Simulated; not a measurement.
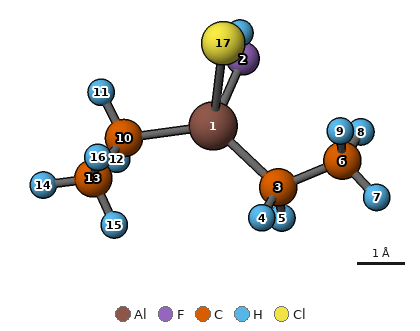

Figure 1. The starting structure (ball-and-stick view, seen at a tilt; atoms are numbered from 1 in the order of the input). Sticks mark near contacts.

**C$_{4}$H$_{11}$AlClF: molecular dynamics (part 1 of 4)**

The run: molecular dynamics of C$_{4}$H$_{11}$AlClF. Method and program: RKS PBE-D4/6-31G*.

It belongs to a series of runs on one base structure; here: dynamics from the highest image of the converged band. Figures and captions count atoms from 1; the log counts them from 0 in places.

### Input file
```yaml
crystal:
  periodic: [false, false, false]
  atoms:
    - { symbol: Al, position_ang: [0.016326, 0.154334, -0.209114] }
    - { symbol: F, position_ang: [-0.150974, 0.465814, 1.58169] }
    - { symbol: C, position_ang: [1.800174, 0.641973, -0.881968] }
    - { symbol: H, position_ang: [1.953676, 0.121648, -1.848378] }
    - { symbol: H, position_ang: [1.784851, 1.72093, -1.138576] }
    - { symbol: C, position_ang: [2.974356, 0.345449, 0.071067] }
    - { symbol: H, position_ang: [3.946876, 0.634977, -0.368011] }
    - { symbol: H, position_ang: [2.871971, 0.89189, 1.025164] }
    - { symbol: H, position_ang: [3.032287, -0.729054, 0.317444] }
    - { symbol: C, position_ang: [-1.720058, 0.167053, -1.134254] }
    - { symbol: H, position_ang: [-2.480906, -0.293894, -0.475812] }
    - { symbol: H, position_ang: [-2.04665, 1.217074, -1.273702] }
    - { symbol: C, position_ang: [-1.688598, -0.55884, -2.495402] }
    - { symbol: H, position_ang: [-2.670287, -0.53263, -3.003435] }
    - { symbol: H, position_ang: [-0.955692, -0.105482, -3.186973] }
    - { symbol: H, position_ang: [-1.413065, -1.62257, -2.380715] }
    - { symbol: Cl, position_ang: [0.219094, -2.066384, 0.87181] }
    - { symbol: H, position_ang: [0.006718, -0.826286, 1.656565] }
basis:
  gaussian: { orbitals: "6-31G*" }
hamiltonian:
  xc: pbe
  dispersion: d4
md:
  timestep: 0.5
  n_steps: 200
  ensemble: nve
  temperature: 100.0
  initial_velocities: maxwell_boltzmann
  seed: 11380
```

Machine: 4 threads of Arm Neoverse V1, 24 GiB of memory available, shared host.

Command:
```bash
dft run input.yaml --threads 4 --pin off --max-ram 5120MiB --backend cpu --events-out ev --progress --plain --runs-dir out
```

### The program's output
```
Engine: dft, aarch64-unknown-linux-gnu
Functional definition: PBE
  parameter kappa = 0.804
  parameter beta = 0.06672455060314922
  exchange = pbe_x(kappa = kappa, mu = beta*pi^2/3)
  correlation = pbe_c(beta = beta)
1719 factors; their error is unknown
mean field evaluation 1: about -26130.7368 eV, gradient 8.4e1 eV
mean field evaluation 2: about -26103.6859 eV, gradient 1.3e2 eV
mean field evaluation 4: about -26147.5884 eV, gradient 9.7e0 eV
mean field evaluation 8: about -26147.7862 eV, gradient 1.3e-1 eV
mean field evaluation 16: about -26147.6889 eV, gradient 4.9e-4 eV
mean field -26147.68885309 eV, -960.9098418108 hartree, gradient 1.7e-5 eV, S^2 0.000000; 0 other end points of the search recorded, 0 dependent functions left out
the calculation of the forces begins
reference -26147.68889696 eV, -960.9098434233 hartree; 37, 37 occupied and 98, 98 virtual orbitals, 1719 factors
md step     0: t =     0.00 fs  T =   100.0 K  F+E_penalty+E_count = -26148.08539834 eV  E_kin = 0.206816 eV  conserved = -26147.87858235 eV  (30 SCF iters)
these checks for a lower state are left out or cut short: starts, cluster_reference, orbital_swaps, neighbouring_geometries, increment
1719 factors; their error is unknown
mean field -26147.68359146 eV, -960.9096484498 hartree, gradient 2.2e-5 eV, S^2 0.000000; 0 other end points of the search recorded, 0 dependent functions left out
the calculation of the forces begins
reference -26147.68363534 eV, -960.9096500621 hartree; 37, 37 occupied and 98, 98 virtual orbitals, 1719 factors
md step     1: t =     0.50 fs  T =    97.5 K  F+E_penalty+E_count = -26148.08010066 eV  E_kin = 0.201611 eV  conserved = -26147.87848952 eV  (31 SCF iters)
[... from here on the SCF iterations and repeated set-up lines of each step are left out, up to the last step ...]
md step     2: t =     1.00 fs  T =    90.6 K  F+E_penalty+E_count = -26148.06567200 eV  E_kin = 0.187417 eV  conserved = -26147.87825452 eV  (31 SCF iters)
md step     3: t =     1.50 fs  T =    81.1 K  F+E_penalty+E_count = -26148.04577490 eV  E_kin = 0.167827 eV  conserved = -26147.87794821 eV  (31 SCF iters)
md step     4: t =     2.00 fs  T =    71.3 K  F+E_penalty+E_count = -26148.02519975 eV  E_kin = 0.147537 eV  conserved = -26147.87766241 eV  (31 SCF iters)
md step     5: t =     2.50 fs  T =    63.3 K  F+E_penalty+E_count = -26148.00842271 eV  E_kin = 0.130941 eV  conserved = -26147.87748123 eV  (31 SCF iters)
md step     6: t =     3.00 fs  T =    58.4 K  F+E_penalty+E_count = -26147.99829020 eV  E_kin = 0.120838 eV  conserved = -26147.87745231 eV  (31 SCF iters)
md step     7: t =     3.50 fs  T =    56.9 K  F+E_penalty+E_count = -26147.99527053 eV  E_kin = 0.117699 eV  conserved = -26147.87757165 eV  (31 SCF iters)
md step     8: t =     4.00 fs  T =    57.9 K  F+E_penalty+E_count = -26147.99750849 eV  E_kin = 0.119720 eV  conserved = -26147.87778856 eV  (31 SCF iters)
md step     9: t =     4.50 fs  T =    59.8 K  F+E_penalty+E_count = -26148.00161019 eV  E_kin = 0.123584 eV  conserved = -26147.87802645 eV  (31 SCF iters)
md step    10: t =     5.00 fs  T =    60.7 K  F+E_penalty+E_count = -26148.00383660 eV  E_kin = 0.125627 eV  conserved = -26147.87820954 eV  (31 SCF iters)
md step    11: t =     5.50 fs  T =    59.5 K  F+E_penalty+E_count = -26148.00130205 eV  E_kin = 0.123019 eV  conserved = -26147.87828320 eV  (31 SCF iters)
md step    12: t =     6.00 fs  T =    55.4 K  F+E_penalty+E_count = -26147.99285569 eV  E_kin = 0.114632 eV  conserved = -26147.87822361 eV  (31 SCF iters)
md step    13: t =     6.50 fs  T =    49.0 K  F+E_penalty+E_count = -26147.97946341 eV  E_kin = 0.101421 eV  conserved = -26147.87804225 eV  (31 SCF iters)
md step    14: t =     7.00 fs  T =    41.7 K  F+E_penalty+E_count = -26147.96401504 eV  E_kin = 0.086229 eV  conserved = -26147.87778563 eV  (31 SCF iters)
md step    15: t =     7.50 fs  T =    35.3 K  F+E_penalty+E_count = -26147.95057191 eV  E_kin = 0.073044 eV  conserved = -26147.87752829 eV  (31 SCF iters)
md step    16: t =     8.00 fs  T =    31.8 K  F+E_penalty+E_count = -26147.94318569 eV  E_kin = 0.065832 eV  conserved = -26147.87735371 eV  (31 SCF iters)
md step    17: t =     8.50 fs  T =    32.5 K  F+E_penalty+E_count = -26147.94458803 eV  E_kin = 0.067261 eV  conserved = -26147.87732731 eV  (31 SCF iters)
md step    18: t =     9.00 fs  T =    37.6 K  F+E_penalty+E_count = -26147.95518045 eV  E_kin = 0.077712 eV  conserved = -26147.87746865 eV  (31 SCF iters)
md step    19: t =     9.50 fs  T =    45.9 K  F+E_penalty+E_count = -26147.97274117 eV  E_kin = 0.095001 eV  conserved = -26147.87773984 eV  (31 SCF iters)
md step    20: t =    10.00 fs  T =    55.6 K  F+E_penalty+E_count = -26147.99302444 eV  E_kin = 0.114968 eV  conserved = -26147.87805613 eV  (31 SCF iters)
md step    21: t =    10.50 fs  T =    64.2 K  F+E_penalty+E_count = -26148.01107459 eV  E_kin = 0.132756 eV  conserved = -26147.87831814 eV  (31 SCF iters)
md step    22: t =    11.00 fs  T =    69.8 K  F+E_penalty+E_count = -26148.02277781 eV  E_kin = 0.144331 eV  conserved = -26147.87844633 eV  (31 SCF iters)
md step    23: t =    11.50 fs  T =    71.4 K  F+E_penalty+E_count = -26148.02610894 eV  E_kin = 0.147703 eV  conserved = -26147.87840575 eV  (31 SCF iters)
md step    24: t =    12.00 fs  T =    69.4 K  F+E_penalty+E_count = -26148.02167310 eV  E_kin = 0.143455 eV  conserved = -26147.87821796 eV  (31 SCF iters)
md step    25: t =    12.50 fs  T =    65.0 K  F+E_penalty+E_count = -26148.01238496 eV  E_kin = 0.134435 eV  conserved = -26147.87795009 eV  (31 SCF iters)
md step    26: t =    13.00 fs  T =    60.3 K  F+E_penalty+E_count = -26148.00242169 eV  E_kin = 0.124728 eV  conserved = -26147.87769353 eV  (31 SCF iters)
md step    27: t =    13.50 fs  T =    57.2 K  F+E_penalty+E_count = -26147.99580060 eV  E_kin = 0.118268 eV  conserved = -26147.87753240 eV  (31 SCF iters)
md step    28: t =    14.00 fs  T =    56.8 K  F+E_penalty+E_count = -26147.99506801 eV  E_kin = 0.117554 eV  conserved = -26147.87751401 eV  (31 SCF iters)
md step    29: t =    14.50 fs  T =    59.4 K  F+E_penalty+E_count = -26148.00054608 eV  E_kin = 0.122909 eV  conserved = -26147.87763661 eV  (31 SCF iters)
md step    30: t =    15.00 fs  T =    64.1 K  F+E_penalty+E_count = -26148.01035262 eV  E_kin = 0.132499 eV  conserved = -26147.87785383 eV  (30 SCF iters)
md step    31: t =    15.50 fs  T =    69.2 K  F+E_penalty+E_count = -26148.02111659 eV  E_kin = 0.143022 eV  conserved = -26147.87809478 eV  (31 SCF iters)
md step    32: t =    16.00 fs  T =    72.9 K  F+E_penalty+E_count = -26148.02908032 eV  E_kin = 0.150791 eV  conserved = -26147.87828946 eV  (31 SCF iters)
md step    33: t =    16.50 fs  T =    73.9 K  F+E_penalty+E_count = -26148.03121568 eV  E_kin = 0.152832 eV  conserved = -26147.87838418 eV  (31 SCF iters)
md step    34: t =    17.00 fs  T =    71.4 K  F+E_penalty+E_count = -26148.02607980 eV  E_kin = 0.147728 eV  conserved = -26147.87835202 eV  (31 SCF iters)
md step    35: t =    17.50 fs  T =    65.8 K  F+E_penalty+E_count = -26148.01424807 eV  E_kin = 0.136052 eV  conserved = -26147.87819616 eV  (31 SCF iters)
md step    36: t =    18.00 fs  T =    58.2 K  F+E_penalty+E_count = -26147.99825733 eV  E_kin = 0.120307 eV  conserved = -26147.87795034 eV  (31 SCF iters)
md step    37: t =    18.50 fs  T =    50.5 K  F+E_penalty+E_count = -26147.98204525 eV  E_kin = 0.104368 eV  conserved = -26147.87767760 eV  (31 SCF iters)
md step    38: t =    19.00 fs  T =    44.7 K  F+E_penalty+E_count = -26147.96993950 eV  E_kin = 0.092482 eV  conserved = -26147.87745790 eV  (31 SCF iters)
md step    39: t =    19.50 fs  T =    42.6 K  F+E_penalty+E_count = -26147.96539655 eV  E_kin = 0.088031 eV  conserved = -26147.87736533 eV  (31 SCF iters)
md step    40: t =    20.00 fs  T =    44.7 K  F+E_penalty+E_count = -26147.96985388 eV  E_kin = 0.092414 eV  conserved = -26147.87743974 eV  (30 SCF iters)
md step    41: t =    20.50 fs  T =    50.5 K  F+E_penalty+E_count = -26147.98213368 eV  E_kin = 0.104469 eV  conserved = -26147.87766493 eV  (31 SCF iters)
md step    42: t =    21.00 fs  T =    58.4 K  F+E_penalty+E_count = -26147.99870830 eV  E_kin = 0.120738 eV  conserved = -26147.87797043 eV  (31 SCF iters)
md step    43: t =    21.50 fs  T =    66.0 K  F+E_penalty+E_count = -26148.01480164 eV  E_kin = 0.136546 eV  conserved = -26147.87825585 eV  (31 SCF iters)
md step    44: t =    22.00 fs  T =    71.3 K  F+E_penalty+E_count = -26148.02594539 eV  E_kin = 0.147516 eV  conserved = -26147.87842937 eV  (31 SCF iters)
md step    45: t =    22.50 fs  T =    73.0 K  F+E_penalty+E_count = -26148.02940977 eV  E_kin = 0.150970 eV  conserved = -26147.87843936 eV  (31 SCF iters)
md step    46: t =    23.00 fs  T =    70.9 K  F+E_penalty+E_count = -26148.02500041 eV  E_kin = 0.146707 eV  conserved = -26147.87829329 eV  (31 SCF iters)
md step    47: t =    23.50 fs  T =    66.2 K  F+E_penalty+E_count = -26148.01495526 eV  E_kin = 0.136905 eV  conserved = -26147.87805064 eV  (31 SCF iters)
md step    48: t =    24.00 fs  T =    60.5 K  F+E_penalty+E_count = -26148.00302462 eV  E_kin = 0.125225 eV  conserved = -26147.87780008 eV  (30 SCF iters)
md step    49: t =    24.50 fs  T =    55.8 K  F+E_penalty+E_count = -26147.99309865 eV  E_kin = 0.115473 eV  conserved = -26147.87762542 eV  (31 SCF iters)
md step    50: t =    25.00 fs  T =    53.3 K  F+E_penalty+E_count = -26147.98790556 eV  E_kin = 0.110331 eV  conserved = -26147.87757495 eV  (31 SCF iters)
md step    51: t =    25.50 fs  T =    53.5 K  F+E_penalty+E_count = -26147.98824646 eV  E_kin = 0.110598 eV  conserved = -26147.87764884 eV  (31 SCF iters)
md step    52: t =    26.00 fs  T =    55.7 K  F+E_penalty+E_count = -26147.99297588 eV  E_kin = 0.115170 eV  conserved = -26147.87780630 eV  (31 SCF iters)
md step    53: t =    26.50 fs  T =    58.8 K  F+E_penalty+E_count = -26147.99962263 eV  E_kin = 0.121635 eV  conserved = -26147.87798715 eV  (31 SCF iters)
md step    54: t =    27.00 fs  T =    61.5 K  F+E_penalty+E_count = -26148.00532863 eV  E_kin = 0.127195 eV  conserved = -26147.87813412 eV  (31 SCF iters)
md step    55: t =    27.50 fs  T =    62.6 K  F+E_penalty+E_count = -26148.00775873 eV  E_kin = 0.129552 eV  conserved = -26147.87820688 eV  (31 SCF iters)
md step    56: t =    28.00 fs  T =    61.7 K  F+E_penalty+E_count = -26148.00575049 eV  E_kin = 0.127562 eV  conserved = -26147.87818828 eV  (31 SCF iters)
md step    57: t =    28.50 fs  T =    58.8 K  F+E_penalty+E_count = -26147.99960831 eV  E_kin = 0.121526 eV  conserved = -26147.87808218 eV  (31 SCF iters)
md step    58: t =    29.00 fs  T =    54.7 K  F+E_penalty+E_count = -26147.99104167 eV  E_kin = 0.113129 eV  conserved = -26147.87791307 eV  (31 SCF iters)
md step    59: t =    29.50 fs  T =    50.8 K  F+E_penalty+E_count = -26147.98276169 eV  E_kin = 0.105037 eV  conserved = -26147.87772449 eV  (31 SCF iters)
md step    60: t =    30.00 fs  T =    48.4 K  F+E_penalty+E_count = -26147.97777056 eV  E_kin = 0.100196 eV  conserved = -26147.87757431 eV  (31 SCF iters)
md step    61: t =    30.50 fs  T =    48.8 K  F+E_penalty+E_count = -26147.97844116 eV  E_kin = 0.100920 eV  conserved = -26147.87752104 eV  (31 SCF iters)
md step    62: t =    31.00 fs  T =    52.2 K  F+E_penalty+E_count = -26147.98561199 eV  E_kin = 0.108011 eV  conserved = -26147.87760111 eV  (31 SCF iters)
md step    63: t =    31.50 fs  T =    58.1 K  F+E_penalty+E_count = -26147.99803764 eV  E_kin = 0.120230 eV  conserved = -26147.87780810 eV  (31 SCF iters)
md step    64: t =    32.00 fs  T =    65.0 K  F+E_penalty+E_count = -26148.01250869 eV  E_kin = 0.134423 eV  conserved = -26147.87808601 eV  (31 SCF iters)
md step    65: t =    32.50 fs  T =    70.8 K  F+E_penalty+E_count = -26148.02473517 eV  E_kin = 0.146391 eV  conserved = -26147.87834444 eV  (31 SCF iters)
md step    66: t =    33.00 fs  T =    73.6 K  F+E_penalty+E_count = -26148.03074912 eV  E_kin = 0.152258 eV  conserved = -26147.87849140 eV  (31 SCF iters)
md step    67: t =    33.50 fs  T =    72.5 K  F+E_penalty+E_count = -26148.02831562 eV  E_kin = 0.149844 eV  conserved = -26147.87847141 eV  (31 SCF iters)
md step    68: t =    34.00 fs  T =    67.5 K  F+E_penalty+E_count = -26148.01778980 eV  E_kin = 0.139504 eV  conserved = -26147.87828598 eV  (31 SCF iters)
md step    69: t =    34.50 fs  T =    60.0 K  F+E_penalty+E_count = -26148.00207831 eV  E_kin = 0.124082 eV  conserved = -26147.87799662 eV  (31 SCF iters)
md step    70: t =    35.00 fs  T =    52.2 K  F+E_penalty+E_count = -26147.98569487 eV  E_kin = 0.107996 eV  conserved = -26147.87769935 eV  (31 SCF iters)
md step    71: t =    35.50 fs  T =    46.3 K  F+E_penalty+E_count = -26147.97327298 eV  E_kin = 0.095783 eV  conserved = -26147.87748964 eV  (31 SCF iters)
md step    72: t =    36.00 fs  T =    43.8 K  F+E_penalty+E_count = -26147.96809102 eV  E_kin = 0.090664 eV  conserved = -26147.87742680 eV  (31 SCF iters)
md step    73: t =    36.50 fs  T =    45.3 K  F+E_penalty+E_count = -26147.97114545 eV  E_kin = 0.093629 eV  conserved = -26147.87751623 eV  (31 SCF iters)
md step    74: t =    37.00 fs  T =    50.0 K  F+E_penalty+E_count = -26147.98104722 eV  E_kin = 0.103332 eV  conserved = -26147.87771557 eV  (31 SCF iters)
md step    75: t =    37.50 fs  T =    56.4 K  F+E_penalty+E_count = -26147.99466624 eV  E_kin = 0.116710 eV  conserved = -26147.87795635 eV  (31 SCF iters)
md step    76: t =    38.00 fs  T =    62.9 K  F+E_penalty+E_count = -26148.00819270 eV  E_kin = 0.130023 eV  conserved = -26147.87816975 eV  (31 SCF iters)
md step    77: t =    38.50 fs  T =    67.7 K  F+E_penalty+E_count = -26148.01821728 eV  E_kin = 0.139911 eV  conserved = -26147.87830587 eV  (31 SCF iters)
md step    78: t =    39.00 fs  T =    69.7 K  F+E_penalty+E_count = -26148.02253422 eV  E_kin = 0.144194 eV  conserved = -26147.87834029 eV  (31 SCF iters)
md step    79: t =    39.50 fs  T =    68.8 K  F+E_penalty+E_count = -26148.02054569 eV  E_kin = 0.142271 eV  conserved = -26147.87827442 eV  (31 SCF iters)
md step    80: t =    40.00 fs  T =    65.3 K  F+E_penalty+E_count = -26148.01326766 eV  E_kin = 0.135140 eV  conserved = -26147.87812785 eV  (31 SCF iters)
md step    81: t =    40.50 fs  T =    60.5 K  F+E_penalty+E_count = -26148.00300939 eV  E_kin = 0.125072 eV  conserved = -26147.87793702 eV  (31 SCF iters)
md step    82: t =    41.00 fs  T =    55.6 K  F+E_penalty+E_count = -26147.99278129 eV  E_kin = 0.115031 eV  conserved = -26147.87775065 eV  (31 SCF iters)
md step    83: t =    41.50 fs  T =    52.2 K  F+E_penalty+E_count = -26147.98550887 eV  E_kin = 0.107886 eV  conserved = -26147.87762285 eV  (31 SCF iters)
md step    84: t =    42.00 fs  T =    51.1 K  F+E_penalty+E_count = -26147.98318566 eV  E_kin = 0.105589 eV  conserved = -26147.87759660 eV  (31 SCF iters)
md step    85: t =    42.50 fs  T =    52.5 K  F+E_penalty+E_count = -26147.98620912 eV  E_kin = 0.108523 eV  conserved = -26147.87768593 eV  (31 SCF iters)
md step    86: t =    43.00 fs  T =    55.8 K  F+E_penalty+E_count = -26147.99318211 eV  E_kin = 0.115319 eV  conserved = -26147.87786286 eV  (31 SCF iters)
md step    87: t =    43.50 fs  T =    59.6 K  F+E_penalty+E_count = -26148.00136103 eV  E_kin = 0.123299 eV  conserved = -26147.87806239 eV  (31 SCF iters)
md step    88: t =    44.00 fs  T =    62.6 K  F+E_penalty+E_count = -26148.00766156 eV  E_kin = 0.129454 eV  conserved = -26147.87820725 eV  (31 SCF iters)
md step    89: t =    44.50 fs  T =    63.6 K  F+E_penalty+E_count = -26148.00984359 eV  E_kin = 0.131602 eV  conserved = -26147.87824124 eV  (31 SCF iters)
md step    90: t =    45.00 fs  T =    62.5 K  F+E_penalty+E_count = -26148.00737048 eV  E_kin = 0.129216 eV  conserved = -26147.87815491 eV  (31 SCF iters)
md step    91: t =    45.50 fs  T =    59.7 K  F+E_penalty+E_count = -26148.00155963 eV  E_kin = 0.123572 eV  conserved = -26147.87798804 eV  (31 SCF iters)
md step    92: t =    46.00 fs  T =    56.6 K  F+E_penalty+E_count = -26147.99496827 eV  E_kin = 0.117155 eV  conserved = -26147.87781304 eV  (30 SCF iters)
md step    93: t =    46.50 fs  T =    54.4 K  F+E_penalty+E_count = -26147.99029416 eV  E_kin = 0.112594 eV  conserved = -26147.87770022 eV  (31 SCF iters)
md step    94: t =    47.00 fs  T =    54.0 K  F+E_penalty+E_count = -26147.98929503 eV  E_kin = 0.111606 eV  conserved = -26147.87768855 eV  (31 SCF iters)
md step    95: t =    47.50 fs  T =    55.3 K  F+E_penalty+E_count = -26147.99217967 eV  E_kin = 0.114407 eV  conserved = -26147.87777282 eV  (31 SCF iters)
md step    96: t =    48.00 fs  T =    57.9 K  F+E_penalty+E_count = -26147.99767233 eV  E_kin = 0.119760 eV  conserved = -26147.87791195 eV  (31 SCF iters)
md step    97: t =    48.50 fs  T =    60.7 K  F+E_penalty+E_count = -26148.00363322 eV  E_kin = 0.125582 eV  conserved = -26147.87805087 eV  (31 SCF iters)
md step    98: t =    49.00 fs  T =    62.7 K  F+E_penalty+E_count = -26148.00791006 eV  E_kin = 0.129768 eV  conserved = -26147.87814232 eV  (31 SCF iters)
md step    99: t =    49.50 fs  T =    63.3 K  F+E_penalty+E_count = -26148.00907887 eV  E_kin = 0.130919 eV  conserved = -26147.87816013 eV  (31 SCF iters)
md step   100: t =    50.00 fs  T =    62.3 K  F+E_penalty+E_count = -26148.00685645 eV  E_kin = 0.128752 eV  conserved = -26147.87810472 eV  (31 SCF iters)
md step   101: t =    50.50 fs  T =    60.0 K  F+E_penalty+E_count = -26148.00211993 eV  E_kin = 0.124125 eV  conserved = -26147.87799497 eV  (31 SCF iters)
md step   102: t =    51.00 fs  T =    57.4 K  F+E_penalty+E_count = -26147.99661536 eV  E_kin = 0.118753 eV  conserved = -26147.87786196 eV  (31 SCF iters)
md step   103: t =    51.50 fs  T =    55.5 K  F+E_penalty+E_count = -26147.99247590 eV  E_kin = 0.114737 eV  conserved = -26147.87773852 eV  (31 SCF iters)
md step   104: t =    52.00 fs  T =    55.1 K  F+E_penalty+E_count = -26147.99168416 eV  E_kin = 0.114028 eV  conserved = -26147.87765642 eV  (31 SCF iters)
md step   105: t =    52.50 fs  T =    57.0 K  F+E_penalty+E_count = -26147.99555679 eV  E_kin = 0.117915 eV  conserved = -26147.87764199 eV  (31 SCF iters)
```
